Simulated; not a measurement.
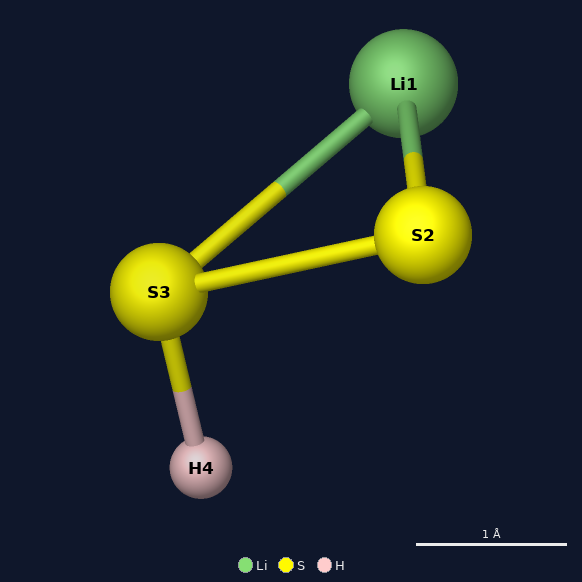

Atoms carry their numbers in the input. The geometry was computed by an optimisation with PBE0-D4/def2-TZVP. No frequency run is at hand to confirm it as a minimum.

Which atoms are bonded, and how long are the bonds?

```tsv
bond	length (Å)
Li1–S2	2.158
Li1–S3	2.313
S2–S3	2.082
S3–H4	1.351
```

Run time: the PBE0-D4/def2-TZVP run behind this (4 atoms in its input) took 6.5 s of wall time on 2 threads of Arm Neoverse V1. The host was shared, and the program was a development build.
